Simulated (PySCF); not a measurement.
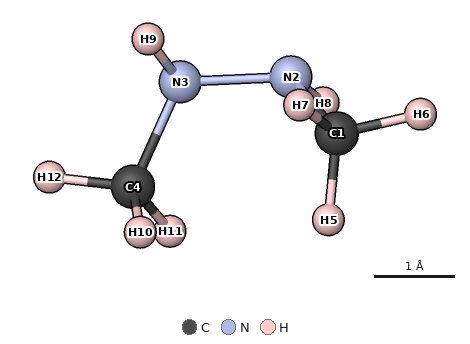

**Figure 1.** The structure as given in the input (ball-and-stick view, seen at a tilt; atoms are numbered from 1 in the order of the input).

Geometry relaxation, with input and output: C2H8N2 (part 1 of 2)

C2H8N2, SMILES CNNC, computed with HF/6-31G*, RHF (PySCF 2.14.0).

The geometry comes from this level: GFN2-xTB symmetrised. Figures and captions count atoms from 1; the log counts them from 0 in places.

Input (calc.py):
```python
import numpy
from pyscf import gto, symm
from pyscf.hessian import thermo
from pyscf.geomopt.geometric_solver import kernel as optimise

molecule = gto.M(
    atom='mol.xyz',
    max_memory=1860,
    basis='6-31g*',
    verbose=3,
)

mf = molecule.RHF()
mf.conv_tol = 1e-10
converged, mol_eq = optimise(mf, maxsteps=80)
print('converged:', converged)
print(mol_eq.tostring())

mf.reset(mol_eq)
molecule = mol_eq
mf.kernel()
etot = mf.e_tot
print(f'total energy: {etot:.8f} hartree')
hess = mf.Hessian().kernel()
modes = thermo.harmonic_analysis(molecule, hess)
print('frequencies (1/cm)', numpy.round(modes['freq_wavenumber'], 1))
symm.geom.TOLERANCE = 1e-3  # for the symmetry number
th = thermo.thermo(mf, modes['freq_au'], 298.15, 101325)
thermo.dump_thermo(molecule, th)
```

File mol.xyz:
```
12

C     -1.047220     1.083878    -0.490824
N     -0.801283     0.014959     0.467384
N      0.539899    -0.375999     0.654110
C      1.287011    -0.752664    -0.538023
H     -0.809324     0.830092    -1.532950
H     -2.101890     1.345299    -0.429844
H     -0.456123     1.952978    -0.197955
H     -1.327807    -0.815975     0.207791
H      1.013840     0.382306     1.139313
H      1.458054     0.065974    -1.250488
H      0.746106    -1.552436    -1.046244
H      2.252061    -1.137873    -0.214480
```

Run on 1 thread of Arm Neoverse V2, 24 GiB of memory available, shared host.

Run as:
```bash
OMP_NUM_THREADS=1 python calc.py
```

The program's output:
```
#|     Arguments passed to driver run_optimizer():      |#
customengine              <pyscf.geomopt.geometric_solver.PySCFEngine object>
maxiter                   80
----------------------------------------------------------
Custom engine selected.
Bonds will be generated from interatomic distances less than 1.20 times sum of covalent radii
36 internal coordinates being used (instead of 36 Cartesians)
Internal coordinate system (atoms numbered from 1):
Distance 1-2
Distance 1-5
Distance 1-6
Distance 1-7
Distance 2-3
Distance 2-8
Distance 3-4
Distance 3-9
Distance 4-10
Distance 4-11
Distance 4-12
Angle 2-1-5
Angle 2-1-6
Angle 2-1-7
Angle 5-1-6
Angle 5-1-7
Angle 6-1-7
Angle 1-2-3
Angle 1-2-8
Angle 3-2-8
Angle 2-3-4
Angle 2-3-9
Angle 4-3-9
Angle 3-4-10
Angle 3-4-11
Angle 3-4-12
Angle 10-4-11
Angle 10-4-12
Angle 11-4-12
Dihedral 5-1-2-3
Dihedral 5-1-2-8
Dihedral 6-1-2-3
Dihedral 6-1-2-8
Dihedral 7-1-2-3
Dihedral 7-1-2-8
Dihedral 1-2-3-4
Dihedral 1-2-3-9
Dihedral 8-2-3-4
Dihedral 8-2-3-9
Dihedral 2-3-4-10
Dihedral 2-3-4-11
Dihedral 2-3-4-12
Dihedral 9-3-4-10
Dihedral 9-3-4-11
Dihedral 9-3-4-12
Translation-X 1-12
Translation-Y 1-12
Translation-Z 1-12
Rotation-A 1-12
Rotation-B 1-12
Rotation-C 1-12
<class 'geometric.internal.Distance'> : 11
<class 'geometric.internal.Angle'> : 18
<class 'geometric.internal.Dihedral'> : 16
<class 'geometric.internal.TranslationX'> : 1
<class 'geometric.internal.TranslationY'> : 1
<class 'geometric.internal.TranslationZ'> : 1
<class 'geometric.internal.RotationA'> : 1
<class 'geometric.internal.RotationB'> : 1
<class 'geometric.internal.RotationC'> : 1
> ===== Optimization Info: ====
> Job type: Energy minimization
> Maximum number of optimization cycles: 80
> Initial / maximum trust radius (Angstrom): 0.100 / 0.300
> Convergence Criteria:
> Will converge when all 5 criteria are reached:
>  |Delta-E| < 1.00e-06
>  RMS-Grad  < 3.00e-04
>  Max-Grad  < 4.50e-04
>  RMS-Disp  < 1.20e-03
>  Max-Disp  < 1.80e-03
> === End Optimization Info ===

Geometry optimization cycle 1
Cartesian coordinates (Angstrom)
 Atom        New coordinates             dX        dY        dZ
   C  -1.047220   1.083878  -0.490824    0.000000  0.000000  0.000000
   N  -0.801283   0.014959   0.467384    0.000000  0.000000 -0.000000
   N   0.539899  -0.375999   0.654110    0.000000  0.000000  0.000000
   C   1.287011  -0.752664  -0.538023    0.000000  0.000000  0.000000
   H  -0.809324   0.830092  -1.532950    0.000000  0.000000  0.000000
   H  -2.101890   1.345299  -0.429844    0.000000  0.000000  0.000000
   H  -0.456123   1.952978  -0.197955    0.000000 -0.000000  0.000000
   H  -1.327807  -0.815975   0.207791    0.000000  0.000000 -0.000000
   H   1.013840   0.382306   1.139313    0.000000  0.000000  0.000000
   H   1.458054   0.065974  -1.250488    0.000000  0.000000  0.000000
   H   0.746106  -1.552436  -1.046244    0.000000  0.000000  0.000000
   H   2.252061  -1.137873  -0.214480   -0.000000  0.000000  0.000000

WARN: Mole.unit (angstrom) is changed to Bohr

converged SCF energy = -189.224559100797
--------------- RHF_Scanner gradients ---------------
         x                y                z
0 C    -0.0025222426     0.0031973630     0.0013541856
1 N     0.0063424540     0.0083847459     0.0064038250
2 N    -0.0072385337    -0.0096230099    -0.0025590875
3 C     0.0021545786    -0.0037056040     0.0002228043
4 H     0.0011693293    -0.0029018209    -0.0055766314
5 H    -0.0035085613    -0.0004634514     0.0011734507
6 H     0.0035098828     0.0025891621     0.0024720206
7 H    -0.0085525320    -0.0119205497    -0.0070157423
8 H     0.0090295748     0.0125798076     0.0049695392
9 H     0.0008093040     0.0056350712    -0.0029127017
10 H    -0.0038400193    -0.0030452025    -0.0010549283
11 H     0.0026467653    -0.0007265113     0.0025232658
----------------------------------------------
cycle 1: E = -189.224559101  dE = -189.225  norm(grad) = 0.0320737
Step    0 : Gradient = 9.259e-03/1.626e-02 (rms/max) Energy = -189.2245591008
Hessian Eigenvalues: 2.30000e-02 2.30000e-02 2.30000e-02 ... 4.40933e-01 4.47582e-01 4.47583e-01

Geometry optimization cycle 2
Cartesian coordinates (Angstrom)
 Atom        New coordinates             dX        dY        dZ
   C  -1.025903   1.057191  -0.503597    0.021317 -0.026687 -0.012773
   N  -0.800564   0.020476   0.489311    0.000719  0.005517  0.021927
   N   0.531136  -0.392627   0.666698   -0.008763 -0.016628  0.012588
   C   1.269377  -0.720888  -0.541054   -0.017634  0.031776 -0.003031
   H  -0.795266   0.773976  -1.529446    0.014058 -0.056116  0.003504
   H  -2.068433   1.348054  -0.459933    0.033457  0.002755 -0.030089
   H  -0.427957   1.925719  -0.252069    0.028166 -0.027259 -0.054114
   H  -1.333004  -0.796454   0.274415   -0.005197  0.019521  0.066624
   H   0.994260   0.328560   1.178999   -0.019580 -0.053746  0.039686
   H   1.436633   0.111918  -1.222397   -0.021421  0.045944  0.028091
   H   0.738833  -1.496317  -1.081776   -0.007273  0.056119 -0.035532
   H   2.234213  -1.119069  -0.251360   -0.017848  0.018804 -0.036880
converged SCF energy = -189.225955444084
--------------- RHF_Scanner gradients ---------------
         x                y                z
0 C     0.0009968396     0.0014387782    -0.0006656554
1 N    -0.0005011346    -0.0028886980     0.0027556150
2 N    -0.0010294806     0.0007744811     0.0038117019
3 C    -0.0004489491    -0.0006819158    -0.0016852040
4 H    -0.0000640535     0.0002565643     0.0001934289
5 H     0.0006402606    -0.0001140387     0.0000581762
6 H    -0.0001531943    -0.0006011626    -0.0004301037
7 H     0.0019342512     0.0006731137    -0.0016442441
8 H    -0.0010036689     0.0006122336    -0.0023486080
9 H     0.0000134550    -0.0003264996     0.0000237539
10 H     0.0002340273     0.0007128765     0.0000831764
11 H    -0.0006183527     0.0001442674    -0.0001520371
----------------------------------------------
cycle 2: E = -189.225955444  dE = -0.00139634  norm(grad) = 0.00744274
Step    1 : Displace = 5.251e-02/6.962e-02 (rms/max) Trust = 1.000e-01 (=) Grad = 2.149e-03/4.024e-03 (rms/max) E (change) = -189.2259554441 (-1.396e-03) Quality = 1.057
Hessian Eigenvalues: 1.71379e-02 2.30000e-02 2.30002e-02 ... 4.34314e-01 4.47582e-01 5.28285e-01

Geometry optimization cycle 3
Cartesian coordinates (Angstrom)
 Atom        New coordinates             dX        dY        dZ
   C  -1.038131   1.055561  -0.513318   -0.012228 -0.001630 -0.009721
   N  -0.798136   0.032414   0.486994    0.002429  0.011938 -0.002316
   N   0.531415  -0.400825   0.657398    0.000279 -0.008198 -0.009300
   C   1.284160  -0.715730  -0.542294    0.014783  0.005159 -0.001240
   H  -0.836203   0.756175  -1.539149   -0.040937 -0.017802 -0.009704
   H  -2.076309   1.358324  -0.449712   -0.007875  0.010270  0.010221
   H  -0.428177   1.923093  -0.289886   -0.000220 -0.002626 -0.037817
   H  -1.354111  -0.775807   0.311815   -0.021107  0.020646  0.037400
   H   1.001008   0.288079   1.203212    0.006747 -0.040481  0.024213
   H   1.475328   0.126623  -1.203076    0.038696  0.014705  0.019321
   H   0.753915  -1.473163  -1.107727    0.015082  0.023154 -0.025951
   H   2.238565  -1.134205  -0.246467    0.004353 -0.015136  0.004892
converged SCF energy = -189.226258454649
--------------- RHF_Scanner gradients ---------------
         x                y                z
0 C    -0.0004385828     0.0004925229    -0.0009818209
1 N    -0.0039590070    -0.0023093411     0.0005020448
2 N     0.0030862072     0.0011038367     0.0032429237
3 C     0.0008565059     0.0000848442    -0.0008113271
4 H    -0.0006142548     0.0006707614     0.0013671766
5 H     0.0007509413     0.0003127125    -0.0002293158
6 H    -0.0004520483    -0.0006798249    -0.0003913252
7 H     0.0019106028     0.0022090801    -0.0006958694
8 H    -0.0011649741    -0.0011792116    -0.0025034950
9 H     0.0000931793    -0.0013905556     0.0008685296
10 H     0.0004790422     0.0007171139     0.0002753853
11 H    -0.0005476115    -0.0000319385    -0.0006429066
----------------------------------------------
cycle 3: E = -189.226258455  dE = -0.000303011  norm(grad) = 0.00847391
Step    2 : Displace = 3.283e-02/4.750e-02 (rms/max) Trust = 1.414e-01 (+) Grad = 2.446e-03/4.611e-03 (rms/max) E (change) = -189.2262584546 (-3.030e-04) Quality = 1.211
Hessian Eigenvalues: 8.53646e-03 2.30000e-02 2.32326e-02 ... 4.47582e-01 4.97543e-01 5.68985e-01

Geometry optimization cycle 4
Cartesian coordinates (Angstrom)
 Atom        New coordinates             dX        dY        dZ
   C  -1.030678   1.042775  -0.525578    0.007453 -0.012786 -0.012260
   N  -0.794246   0.041996   0.493728    0.003890  0.009581  0.006734
   N   0.526421  -0.411932   0.655401   -0.004994 -0.011107 -0.001997
   C   1.280685  -0.697450  -0.547100   -0.003476  0.018280 -0.004806
   H  -0.842384   0.714113  -1.546994   -0.006180 -0.042062 -0.007845
   H  -2.065977   1.357711  -0.457149    0.010332 -0.000613 -0.007437
   H  -0.408316   1.909445  -0.328887    0.019860 -0.013648 -0.039002
   H  -1.375851  -0.758675   0.361150   -0.021739  0.017133  0.049335
   H   1.003068   0.243764   1.238312    0.002060 -0.044315  0.035101
   H   1.478636   0.164717  -1.182905    0.003307  0.038094  0.020171
   H   0.749849  -1.437698  -1.136494   -0.004065  0.035465 -0.028767
   H   2.232118  -1.128227  -0.255694   -0.006448  0.005978 -0.009226
converged SCF energy = -189.226418072364
--------------- RHF_Scanner gradients ---------------
         x                y                z
0 C     0.0006550411    -0.0004878384     0.0000479939
1 N    -0.0023011252    -0.0003325117    -0.0010024728
2 N     0.0024456574     0.0005322157     0.0003822917
3 C    -0.0006760703     0.0004587785     0.0000423504
4 H    -0.0001386569    -0.0001212691     0.0002710561
5 H     0.0000298115     0.0002175526     0.0002264496
6 H     0.0000324505     0.0000195076    -0.0000751221
7 H     0.0004353761     0.0003608086     0.0001214488
8 H    -0.0003966592    -0.0003073343    -0.0002875571
9 H     0.0000007929    -0.0000691507     0.0003203912
10 H     0.0000033648     0.0000299296    -0.0000785479
11 H    -0.0000899826    -0.0003006882     0.0000317182
----------------------------------------------
cycle 4: E = -189.226418072  dE = -0.000159618  norm(grad) = 0.00390602
Step    3 : Displace = 3.618e-02/5.665e-02 (rms/max) Trust = 2.000e-01 (+) Grad = 1.128e-03/2.532e-03 (rms/max) E (change) = -189.2264180724 (-1.596e-04) Quality = 0.998
Hessian Eigenvalues: 8.15258e-03 2.30000e-02 2.38149e-02 ... 4.47582e-01 4.83997e-01 5.55539e-01

Geometry optimization cycle 5
Cartesian coordinates (Angstrom)
 Atom        New coordinates             dX        dY        dZ
   C  -1.032279   1.046240  -0.524686   -0.001601  0.003465  0.000892
   N  -0.792645   0.043925   0.493408    0.001601  0.001929 -0.000320
   N   0.525349  -0.413130   0.653451   -0.001072 -0.001198 -0.001950
   C   1.282226  -0.700998  -0.547734    0.001541 -0.003549 -0.000633
   H  -0.840182   0.721786  -1.547298    0.002202  0.007673 -0.000304
   H  -2.069530   1.355077  -0.458154   -0.003553 -0.002634 -0.001004
   H  -0.414492   1.915414  -0.324384   -0.006176  0.005969  0.004504
   H  -1.376010  -0.756575   0.361548   -0.000159  0.002100  0.000397
   H   1.003324   0.241799   1.237498    0.000256 -0.001965 -0.000815
   H   1.477757   0.158872  -1.188279   -0.000879 -0.005845 -0.005374
   H   0.754407  -1.445903  -1.134052    0.004557 -0.008206  0.002442
   H   2.235401  -1.125966  -0.253529    0.003283  0.002261  0.002165
converged SCF energy = -189.226439747958
--------------- RHF_Scanner gradients ---------------
         x                y                z
0 C     0.0000860546    -0.0001444006     0.0001380654
1 N    -0.0003199261     0.0004238119    -0.0001035921
2 N     0.0003865192    -0.0003318176    -0.0001821942
3 C    -0.0001522491     0.0000529467     0.0001460276
4 H    -0.0001263936    -0.0000473525    -0.0001132694
5 H    -0.0000412664     0.0001910893     0.0000667707
6 H     0.0000909930    -0.0000166480    -0.0000420628
7 H     0.0002225602    -0.0003727032     0.0000444654
8 H    -0.0002678731     0.0003101119     0.0001499738
9 H     0.0001539912     0.0000854777    -0.0000051534
10 H    -0.0000676823     0.0000488480    -0.0000579485
11 H     0.0000352724    -0.0001993637    -0.0000410826
----------------------------------------------
cycle 5: E = -189.226439748  dE = -2.16756e-05  norm(grad) = 0.00110858
Step    4 : Displace = 5.842e-03/9.715e-03 (rms/max) Trust = 2.828e-01 (+) Grad = 3.200e-04/5.410e-04 (rms/max) E (change) = -189.2264397480 (-2.168e-05) Quality = 1.332
Hessian Eigenvalues: 6.96086e-03 1.25791e-02 2.30000e-02 ... 4.47582e-01 5.31804e-01 5.53222e-01

Geometry optimization cycle 6
Cartesian coordinates (Angstrom)
 Atom        New coordinates             dX        dY        dZ
   C  -1.031648   1.049653  -0.523204    0.000631  0.003413  0.001482
   N  -0.791565   0.045329   0.493442    0.001080  0.001404  0.000034
   N   0.524539  -0.414162   0.652260   -0.000810 -0.001032 -0.001191
   C   1.281499  -0.704542  -0.548807   -0.000726 -0.003544 -0.001074
   H  -0.829539   0.730350  -1.545655    0.010643  0.008564  0.001643
   H  -2.071983   1.348688  -0.463214   -0.002453 -0.006389 -0.005060
   H  -0.422137   1.922957  -0.315555   -0.007645  0.007543  0.008828
   H  -1.378454  -0.752762   0.360484   -0.002444  0.003813 -0.001064
   H   1.006461   0.238943   1.235587    0.003137 -0.002856 -0.001910
   H   1.468561   0.152307  -1.196130   -0.009196 -0.006565 -0.007851
   H   0.758758  -1.457995  -1.128749    0.004351 -0.012092  0.005303
   H   2.238832  -1.118225  -0.252669    0.003432  0.007741  0.000860
converged SCF energy = -189.226456040647
--------------- RHF_Scanner gradients ---------------
         x                y                z
0 C    -0.0002766818     0.0001252068     0.0000807852
1 N     0.0007048588     0.0001536343     0.0003550161
2 N    -0.0007617145    -0.0002322074    -0.0001110299
3 C     0.0002344028    -0.0001836058     0.0001005537
4 H    -0.0000349636    -0.0000278686    -0.0002363885
5 H    -0.0000042833     0.0000253248    -0.0000110472
6 H     0.0001285068    -0.0000617892    -0.0000140515
7 H    -0.0002023858    -0.0003615825    -0.0001482339
8 H     0.0001962099     0.0003530617     0.0001747265
9 H     0.0001232430     0.0001498043    -0.0001423457
10 H    -0.0001187997     0.0000752111    -0.0000275879
11 H     0.0000116073    -0.0000151896    -0.0000203971
----------------------------------------------
cycle 6: E = -189.226456041  dE = -1.62927e-05  norm(grad) = 0.00142695
Step    5 : Displace = 9.074e-03/1.389e-02 (rms/max) Trust = 3.000e-01 (+) Grad = 4.119e-04/8.040e-04 (rms/max) E (change) = -189.2264560406 (-1.629e-05) Quality = 1.312
Hessian Eigenvalues: 4.90737e-03 1.04412e-02 2.30000e-02 ... 4.47582e-01 5.36301e-01 5.62807e-01

Geometry optimization cycle 7
Cartesian coordinates (Angstrom)
 Atom        New coordinates             dX        dY        dZ
   C  -1.030609   1.052174  -0.522145    0.001039  0.002522  0.001059
   N  -0.791074   0.046396   0.493051    0.000491  0.001068 -0.000390
   N   0.524389  -0.414758   0.651185   -0.000149 -0.000596 -0.001075
   C   1.280458  -0.707067  -0.549858   -0.001041 -0.002524 -0.001050
   H  -0.820538   0.736570  -1.543845    0.009000  0.006220  0.001811
   H  -2.073199   1.344168  -0.467476   -0.001216 -0.004520 -0.004263
   H  -0.428182   1.929026  -0.308796   -0.006045  0.006069  0.006759
   H  -1.379212  -0.750414   0.360506   -0.000758  0.002348  0.000022
   H   1.007443   0.236905   1.234603    0.000982 -0.002038 -0.000984
   H   1.460482   0.147360  -1.201895   -0.008079 -0.004947 -0.005765
   H   0.762301  -1.467520  -1.124775    0.003543 -0.009525  0.003974
   H   2.241064  -1.112302  -0.252766    0.002232  0.005923 -0.000098
converged SCF energy = -189.226461370401
--------------- RHF_Scanner gradients ---------------
         x                y                z
0 C    -0.0001342085     0.0002075476     0.0000012955
1 N     0.0005065855    -0.0000923793     0.0002003081
2 N    -0.0005516529     0.0000301100    -0.0000069181
3 C     0.0001479725    -0.0001885301    -0.0000603998
4 H     0.0000129165    -0.0000320859    -0.0000638116
5 H     0.0000060214    -0.0000390306    -0.0000004185
6 H     0.0000480512    -0.0000064698    -0.0000349644
7 H    -0.0000460417    -0.0001218919    -0.0000378793
8 H     0.0000411730     0.0001151712     0.0000587640
9 H     0.0000098323     0.0000635059    -0.0000337720
10 H    -0.0000303068     0.0000309877    -0.0000411725
11 H    -0.0000103425     0.0000330651     0.0000189685
```

The PySCF run behind this (12 atoms in its input) took 65 s of wall time on one thread of Arm Neoverse V2. The machine was shared with other jobs, which can slow a run.
